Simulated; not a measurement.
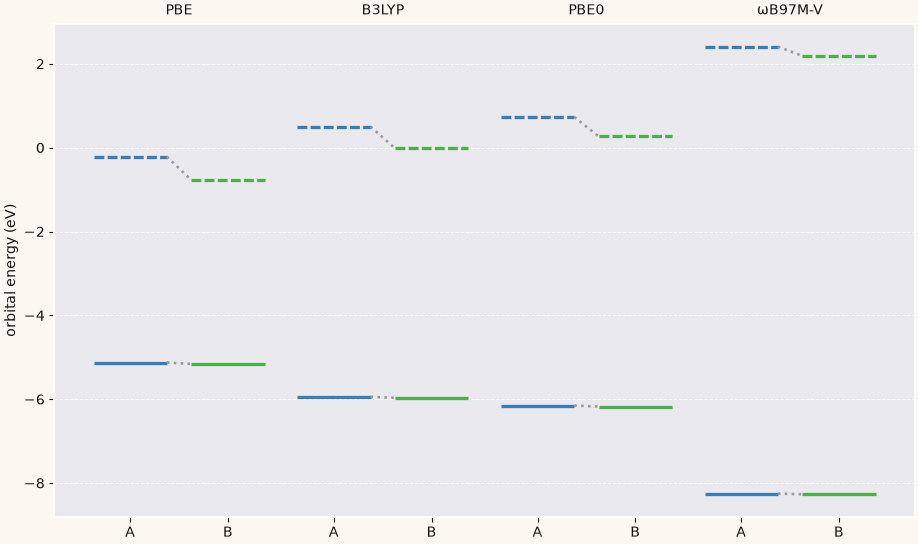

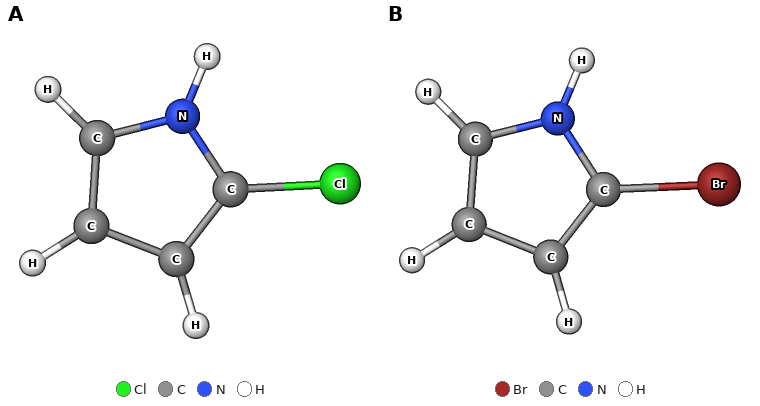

One change: A, C₄H₄ClN (SMILES Clc1ccc[nH]1), becomes B, C₄H₄BrN (SMILES Brc1ccc[nH]1). Cl on C is replaced by Br. HOMO (solid) and LUMO (dashed) computed in def2-TZVPP at PBE0-D4/def2-TZVP geometries, both minima by their frequencies, gas phase. Empty levels above zero depend strongly on the basis.

### What does the change do to HOMO and LUMO?

PBE: the HOMO falls by 0.03 eV, the LUMO falls by 0.56 eV, and the separation goes from 4.91 to 4.39 eV. B3LYP: the HOMO falls by 0.02 eV, the LUMO falls by 0.52 eV, and the separation goes from 6.45 to 5.95 eV. PBE0: the HOMO falls by 0.02 eV, the LUMO falls by 0.47 eV, and the separation goes from 6.89 to 6.44 eV. ωB97M-V: the HOMO hardly moves, the LUMO falls by 0.22 eV, and the separation goes from 10.66 to 10.46 eV.

### Do the functionals agree on the effect?

They agree on the direction for both levels; the HOMO shift lies between −0.03 and −0.01 eV and the LUMO shift between −0.56 and −0.22 eV, while the separations themselves differ by up to 6.1 eV between functionals.
